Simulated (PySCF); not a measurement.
## Geometry relaxation, with input and output: C2H6Cl3InS

System: C2H6Cl3InS (In(SMe2)Cl3).
Method: PBE0-D3(BJ)/def2-SVP geometry optimisation, gas phase (PySCF 2.14.0).

It belongs to a series of runs on one base structure; here: donor: NH3 to SMe2.

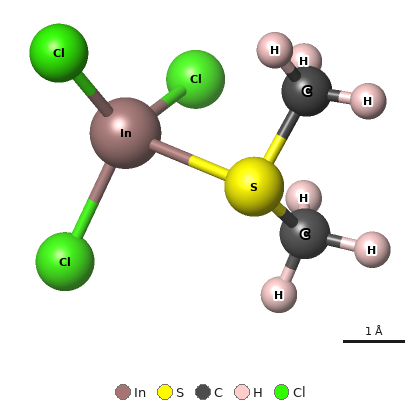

Figure 1. The input geometry (ball-and-stick view, seen at a tilt). Sticks mark near contacts. Bond lengths as drawn: Cl–In 2.22 to 2.40 Å, C–H 1.08 to 1.17 Å, C–S 1.70 to 1.79 Å and In–S 2.70 Å.

Input
```
{"job": {"xc": "PBE0", "basis": "def2-SVP", "d3": "d3bj", "grid": 1, "maxiter": 30, "shake": 0.03, "kind": "geom"}, "charge": 0, "multiplicity": 1}
In     0.529200     0.647010    -1.905810
S      0.406420     0.663940     0.794550
C      0.920450    -1.045310     0.980420
C     -1.268410     0.446830     0.962490
H      0.464380    -1.702630     0.259060
H      0.763850    -1.334500     2.020330
H      2.081670    -1.053140     0.823090
H     -1.665910    -0.293010     0.247490
H     -1.586180     0.154260     2.053140
H     -1.844550     1.391560     0.792440
Cl     2.706500     0.623080    -2.348280
Cl    -0.673380     2.676360    -2.353580
Cl    -0.803410    -1.226560    -2.303140
```

The first line tells a small driver script what to run in PySCF; the rest is the geometry in Å.

Launch command:
```bash
OMP_NUM_THREADS=1 python <driver script> task.json out
```

What the program printed
```
step   0  E = -2047.62032520  max force = 0.079384
step   1  E = -2047.63906450  max force = 0.022671
step   2  E = -2047.64047396  max force = 0.007363
step   3  E = -2047.64082397  max force = 0.002681
step   4  E = -2047.64090526  max force = 0.003854
step   5  E = -2047.64091541  max force = 0.002906
step   6  E = -2047.64093707  max force = 0.001037
step   7  E = -2047.64090339  max force = 0.000665
step   8  E = -2047.64092514  max force = 0.000306
step   9  E = -2047.64091579  max force = 0.000339
step  10  E = -2047.64092099  max force = 0.000305
step  11  E = -2047.64092330  max force = 0.000298
optimisation converged
```

Trajectory as extended XYZ (Å, eV, eV/Å), 12 frames, from step=0 to step=11
```
13
Properties=species:S:1:pos:R:3:forces:R:3 step=0 energy=-55718.58709
In    0.5292    0.6470   -1.9058   -2.1568   1.1428   0.3785
S     0.4064    0.6639    0.7945    2.1837   0.2860  -0.6946
C     0.9204   -1.0453    0.9804    3.1325   0.4921   0.3556
C    -1.2684    0.4468    0.9625   -4.0821  -0.0806   1.9935
H     0.4644   -1.7026    0.2591   -0.5163  -0.4263  -0.4531
H     0.7639   -1.3345    2.0203   -0.2711  -0.2649   0.1728
H     2.0817   -1.0531    0.8231   -1.9718   0.0027   0.1286
H    -1.6659   -0.2930    0.2475    0.0250  -0.0386   0.1131
H    -1.5862    0.1543    2.0531    0.7475   0.2511  -1.7800
H    -1.8445    1.3916    0.7924    0.6431  -0.3226  -0.1498
Cl    2.7065    0.6231   -2.3483    2.1039  -0.1168  -0.3748
Cl   -0.6734    2.6764   -2.3536    0.2601  -0.5308   0.2248
Cl   -0.8034   -1.2266   -2.3031   -0.0976  -0.3941   0.0853
13
Properties=species:S:1:pos:R:3:forces:R:3 step=1 energy=-55719.09701
In    0.5337    0.6563   -1.8821   -0.0231   0.2483   0.0250
S     0.4123    0.6470    0.7673    0.5680  -0.0257  -0.2045
C     0.9629   -1.0636    0.9589    0.0795  -0.0723   0.2220
C    -1.3435    0.4877    0.9512   -1.1658   0.0094   0.1844
H     0.4616   -1.7143    0.2281   -0.0823  -0.0028   0.0749
H     0.7946   -1.3869    1.9954   -0.1371  -0.0467  -0.0352
H     2.0438   -1.0762    0.7764    0.0835   0.0894  -0.0967
H    -1.7837   -0.2402    0.2522    0.1914  -0.0381  -0.0446
H    -1.6156    0.2157    1.9809    0.1988  -0.1081   0.0653
H    -1.8155    1.4634    0.7597    0.2429   0.0563  -0.1471
Cl    2.8344    0.6992   -2.3310   -0.0330  -0.0784   0.0324
Cl   -0.7458    2.5878   -2.2494    0.0256   0.0269  -0.0195
Cl   -0.7087   -1.3280   -2.1855    0.0516  -0.0582  -0.0563
13
Properties=species:S:1:pos:R:3:forces:R:3 step=2 energy=-55719.13537
In    0.5498    0.6875   -1.8897    0.0255   0.0889   0.0334
S     0.4061    0.6317    0.7613    0.2499  -0.0629  -0.1041
C     0.9499   -1.0777    0.9929   -0.0964  -0.0124   0.0650
C    -1.3715    0.4778    0.9398   -0.3786   0.0005  -0.0406
H     0.4330   -1.7376    0.2799    0.0056   0.0158   0.0258
H     0.7649   -1.3839    2.0322   -0.0328   0.0067  -0.0301
H     2.0284   -1.0876    0.7991    0.0847  -0.0072  -0.0462
H    -1.7804   -0.2651    0.2392    0.0712  -0.0072  -0.0307
H    -1.6201    0.2086    1.9731    0.0319  -0.0243   0.0909
H    -1.8021    1.4624    0.7129    0.0331   0.0253  -0.0482
Cl    2.8617    0.6859   -2.3056   -0.0814  -0.0630   0.0456
Cl   -0.6969    2.6382   -2.2555    0.0058   0.0197  -0.0027
Cl   -0.6921   -1.2924   -2.2572    0.0817   0.0201   0.0419
13
Properties=species:S:1:pos:R:3:forces:R:3 step=3 energy=-55719.14489
In    0.5796    0.7100   -1.8653    0.0468   0.0908  -0.0117
S     0.4015    0.6238    0.7579   -0.0072  -0.0360   0.0882
C     0.9268   -1.0889    1.0060   -0.0562   0.0114  -0.0392
C    -1.3977    0.4813    0.9022    0.1378  -0.0292  -0.0441
H     0.4020   -1.7442    0.2952    0.0340   0.0102  -0.0113
H     0.7211   -1.3880    2.0425    0.0340   0.0234   0.0121
H     2.0082   -1.1091    0.8104   -0.0271  -0.0335   0.0208
H    -1.7680   -0.2723    0.1926   -0.0238   0.0078  -0.0013
H    -1.6489    0.2156    1.9380   -0.0482   0.0499  -0.0214
H    -1.7977    1.4703    0.6434   -0.0650  -0.0022   0.0186
Cl    2.8961    0.6460   -2.2286   -0.0308  -0.0489   0.0209
Cl   -0.6393    2.6755   -2.2470    0.0010  -0.0060   0.0042
Cl   -0.6531   -1.2723   -2.2251    0.0047  -0.0376  -0.0358
13
Properties=species:S:1:pos:R:3:forces:R:3 step=4 energy=-55719.14710
In    0.6045    0.7190   -1.8538   -0.0005   0.0429  -0.0086
S     0.3961    0.6186    0.7670   -0.0824   0.0107   0.0684
C     0.9120   -1.0954    1.0189   -0.0467   0.0121  -0.0435
C    -1.4102    0.4858    0.8810    0.1982  -0.0308  -0.0391
H     0.3933   -1.7489    0.3030    0.0119  -0.0019  -0.0156
H     0.6982   -1.3911    2.0543    0.0243   0.0058   0.0125
H     1.9946   -1.1221    0.8321   -0.0146  -0.0127   0.0168
H    -1.7683   -0.2714    0.1693   -0.0291   0.0054  -0.0024
H    -1.6809    0.2299    1.9140   -0.0431   0.0343  -0.0176
H    -1.8048    1.4738    0.6090   -0.0321  -0.0009   0.0079
Cl    2.9212    0.6071   -2.1826    0.0051  -0.0412   0.0117
Cl   -0.5890    2.6981   -2.2448   -0.0078  -0.0127   0.0116
Cl   -0.6360   -1.2556   -2.2453    0.0166  -0.0110  -0.0020
13
Properties=species:S:1:pos:R:3:forces:R:3 step=5 energy=-55719.14738
In    0.6528    0.7264   -1.8210   -0.0370  -0.0122  -0.0149
S     0.3865    0.6155    0.7904   -0.1396   0.0451   0.0428
C     0.8778   -1.1042    1.0372    0.0278  -0.0098  -0.0218
C    -1.4250    0.5014    0.8322    0.1494   0.0133  -0.0155
H     0.3727   -1.7476    0.3034   -0.0204  -0.0089  -0.0013
H     0.6482   -1.4044    2.0677   -0.0069  -0.0147   0.0049
H     1.9632   -1.1410    0.8705    0.0044   0.0053   0.0086
H    -1.7625   -0.2588    0.1136   -0.0144  -0.0028   0.0052
H    -1.7486    0.2675    1.8546   -0.0109  -0.0072   0.0012
H    -1.8020    1.4890    0.5332    0.0090   0.0008  -0.0110
Cl    2.9679    0.5238   -2.0840    0.0451  -0.0053  -0.0159
Cl   -0.5063    2.7213   -2.2298   -0.0156  -0.0093   0.0116
Cl   -0.5941   -1.2408   -2.2458    0.0092   0.0057   0.0059
13
Properties=species:S:1:pos:R:3:forces:R:3 step=6 energy=-55719.14797
In    0.6524    0.7237   -1.8200   -0.0080  -0.0112  -0.0012
S     0.3876    0.6162    0.7960   -0.0533   0.0211   0.0092
C     0.8764   -1.1058    1.0377    0.0231  -0.0101  -0.0045
C    -1.4196    0.5055    0.8313    0.0418   0.0184  -0.0005
H     0.3709   -1.7459    0.3008   -0.0132  -0.0025   0.0023
H     0.6448   -1.4102    2.0667   -0.0116  -0.0080  -0.0010
H     1.9624   -1.1445    0.8743   -0.0020   0.0093   0.0013
H    -1.7600   -0.2534    0.1124   -0.0051  -0.0048   0.0040
H    -1.7513    0.2737    1.8519    0.0007  -0.0081  -0.0035
H    -1.7942    1.4937    0.5304    0.0115  -0.0022  -0.0124
Cl    2.9692    0.5346   -2.0933    0.0176  -0.0041  -0.0084
Cl   -0.5235    2.7101   -2.2228   -0.0038  -0.0080   0.0074
Cl   -0.5844   -1.2499   -2.2432    0.0022   0.0103   0.0072
13
Properties=species:S:1:pos:R:3:forces:R:3 step=7 energy=-55719.14705
In    0.6616    0.7198   -1.8131    0.0282  -0.0165   0.0064
S     0.3872    0.6170    0.8036    0.0158   0.0011  -0.0096
C     0.8685   -1.1082    1.0436    0.0086  -0.0048   0.0068
C    -1.4170    0.5133    0.8198   -0.0342   0.0108   0.0058
H     0.3645   -1.7437    0.3014   -0.0026   0.0011   0.0038
H     0.6283   -1.4162    2.0698   -0.0088  -0.0003  -0.0034
H     1.9554   -1.1495    0.8879   -0.0011   0.0027  -0.0007
H    -1.7547   -0.2481    0.1021    0.0009  -0.0016   0.0022
H    -1.7636    0.2887    1.8371    0.0039  -0.0016   0.0012
H    -1.7836    1.5010    0.5074    0.0039  -0.0011  -0.0066
Cl    2.9789    0.5243   -2.0903   -0.0089   0.0040  -0.0040
Cl   -0.5202    2.7029   -2.2114   -0.0016   0.0043  -0.0016
Cl   -0.5746   -1.2537   -2.2357   -0.0042   0.0018  -0.0003
13
Properties=species:S:1:pos:R:3:forces:R:3 step=8 energy=-55719.14764
In    0.6547    0.7212   -1.8176    0.0157  -0.0100   0.0016
S     0.3874    0.6172    0.7987   -0.0070   0.0072   0.0041
C     0.8744   -1.1060    1.0400    0.0102  -0.0051  -0.0007
C    -1.4176    0.5083    0.8269   -0.0021   0.0108   0.0010
H     0.3693   -1.7445    0.3013   -0.0053   0.0005   0.0036
H     0.6395   -1.4122    2.0679   -0.0084  -0.0021  -0.0024
H     1.9607   -1.1446    0.8794   -0.0004   0.0029   0.0009
H    -1.7572   -0.2511    0.1081   -0.0021  -0.0019   0.0029
H    -1.7547    0.2778    1.8461    0.0001  -0.0017   0.0003
H    -1.7892    1.4965    0.5223    0.0036  -0.0006  -0.0083
Cl    2.9718    0.5310   -2.0974   -0.0010  -0.0017  -0.0039
Cl   -0.5248    2.7059   -2.2158   -0.0034  -0.0004   0.0006
Cl   -0.5836   -1.2515   -2.2378    0.0001   0.0021   0.0003
13
Properties=species:S:1:pos:R:3:forces:R:3 step=9 energy=-55719.14739
In    0.6585    0.7184   -1.8164    0.0174  -0.0058   0.0020
S     0.3870    0.6179    0.7999    0.0095   0.0005   0.0014
C     0.8720   -1.1061    1.0424    0.0020  -0.0017  -0.0010
C    -1.4175    0.5111    0.8242   -0.0146   0.0059   0.0024
H     0.3671   -1.7437    0.3027   -0.0009   0.0007   0.0027
H     0.6341   -1.4126    2.0695   -0.0053   0.0005  -0.0010
H     1.9586   -1.1454    0.8838   -0.0017   0.0000   0.0018
H    -1.7570   -0.2491    0.1061    0.0001  -0.0010   0.0014
H    -1.7575    0.2823    1.8429    0.0004   0.0026  -0.0010
H    -1.7867    1.4992    0.5165    0.0002   0.0000  -0.0058
Cl    2.9753    0.5271   -2.0990   -0.0054  -0.0003  -0.0013
Cl   -0.5228    2.7024   -2.2141   -0.0007  -0.0003  -0.0007
Cl   -0.5804   -1.2537   -2.2361   -0.0010  -0.0012  -0.0009
13
Properties=species:S:1:pos:R:3:forces:R:3 step=10 energy=-55719.14753
In    0.6566    0.7198   -1.8171    0.0157  -0.0071   0.0014
S     0.3871    0.6176    0.7992    0.0006   0.0032   0.0035
C     0.8734   -1.1059    1.0411    0.0060  -0.0025  -0.0015
C    -1.4177    0.5095    0.8258   -0.0069   0.0080   0.0019
H     0.3683   -1.7441    0.3020   -0.0030   0.0005   0.0029
H     0.6372   -1.4123    2.0686   -0.0067  -0.0008  -0.0013
H     1.9598   -1.1447    0.8813   -0.0012   0.0011   0.0016
H    -1.7573   -0.2503    0.1074   -0.0009  -0.0013   0.0021
H    -1.7558    0.2797    1.8448    0.0001   0.0009  -0.0009
H    -1.7881    1.4976    0.5198    0.0015  -0.0002  -0.0069
Cl    2.9733    0.5293   -2.0991   -0.0028  -0.0012  -0.0022
Cl   -0.5239    2.7042   -2.2147   -0.0020  -0.0005  -0.0003
Cl   -0.5823   -1.2524   -2.2370   -0.0004   0.0000  -0.0003
13
Properties=species:S:1:pos:R:3:forces:R:3 step=11 energy=-55719.14759
In    0.6556    0.7205   -1.8174    0.0153  -0.0085   0.0014
S     0.3872    0.6174    0.7989   -0.0040   0.0050   0.0041
C     0.8740   -1.1060    1.0405    0.0084  -0.0035  -0.0014
C    -1.4177    0.5088    0.8265   -0.0035   0.0095   0.0015
H     0.3689   -1.7444    0.3016   -0.0042   0.0004   0.0032
H     0.6385   -1.4122    2.0682   -0.0076  -0.0015  -0.0017
H     1.9603   -1.1446    0.8802   -0.0009   0.0019   0.0013
H    -1.7573   -0.2508    0.1078   -0.0015  -0.0016   0.0026
H    -1.7552    0.2786    1.8456    0.0001  -0.0004  -0.0006
H    -1.7888    1.4970    0.5212    0.0024  -0.0003  -0.0077
Cl    2.9725    0.5303   -2.0985   -0.0016  -0.0015  -0.0029
Cl   -0.5244    2.7052   -2.2151   -0.0027  -0.0005   0.0000
Cl   -0.5830   -1.2519   -2.2375   -0.0001   0.0010   0.0001
```

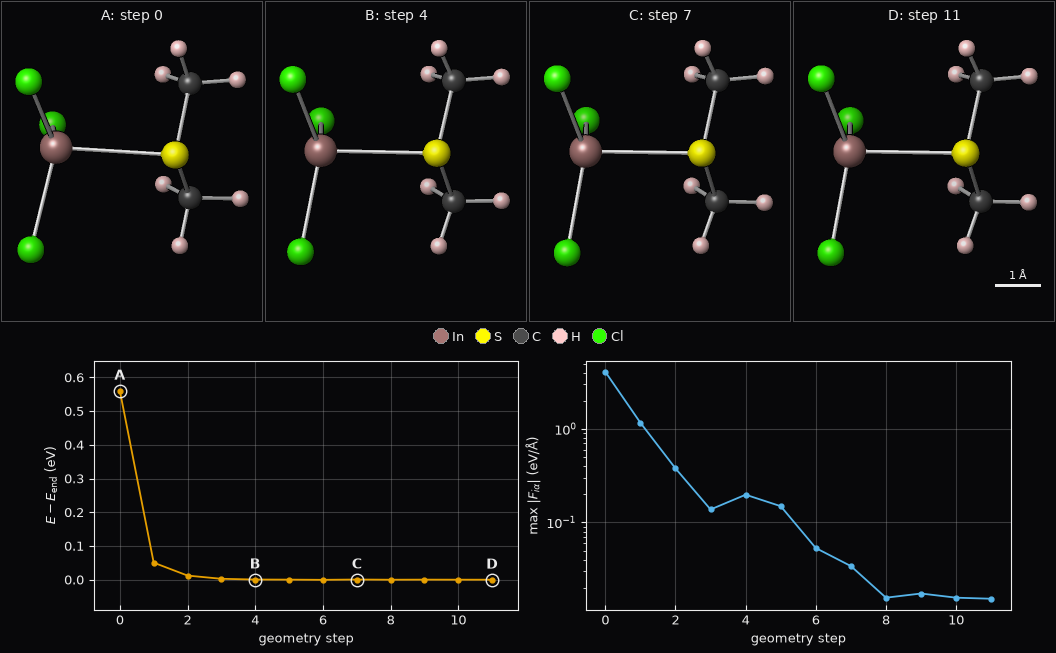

Figure 2. Frames of the relaxation (ball-and-stick view, seen at a tilt) above the curves, on which the letters mark them (steps are counted from 0).

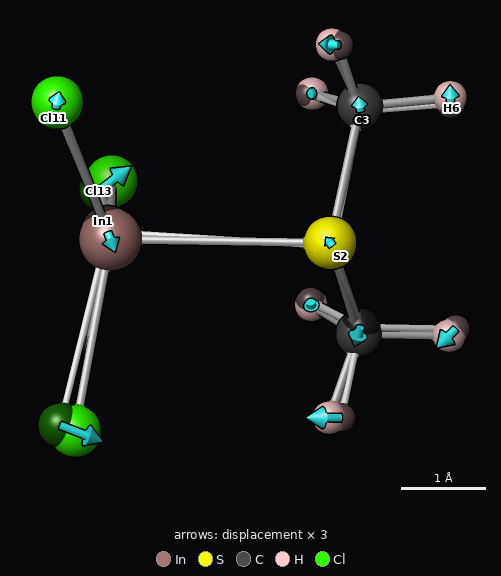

Figure 3. Start (faint) and end (solid) with the displacements as teal arrows, magnified 3 times (ball-and-stick view, seen at a tilt). The two geometries are laid on each other by the best rigid fit. The largest move after the best rigid fit is that of Cl12, 0.20 Å. Largest moves by element: Cl 0.20 Å, H 0.16 Å, C 0.10 Å, In 0.09 Å, S 0.05 Å. Distances before and after: In1–Cl11 2.222 → 2.342 Å, S2–C4 1.697 → 1.808 Å, C3–H7 1.172 → 1.099 Å, In1–S2 2.703 → 2.632 Å. Among the angles that change: H9–C4–H10 102.3° → 110.0°, S2–C4–H10 112.6° → 106.2°, Cl11–In1–Cl13 121.1° → 115.4°. Over 11 geometry steps the energy falls by 0.561 eV. Largest force component: 4.1 eV/Å at the start, 0.015 eV/Å at the end. (Atoms are counted from 1 in the order of the input.)

Results in brief

| quantity | value |
| --- | --- |
| outcome | converged |
| total energy | −2047.640923 hartree |
| dipole moment | 5.81 D |
| point group | C1 |
| hardware | 1 CPU thread, shared host |
| wall time | 2 min |
| peak memory | 0.69 GiB |

Hardware used: one thread of Intel Xeon 6975P-C. The machine was shared with other jobs.
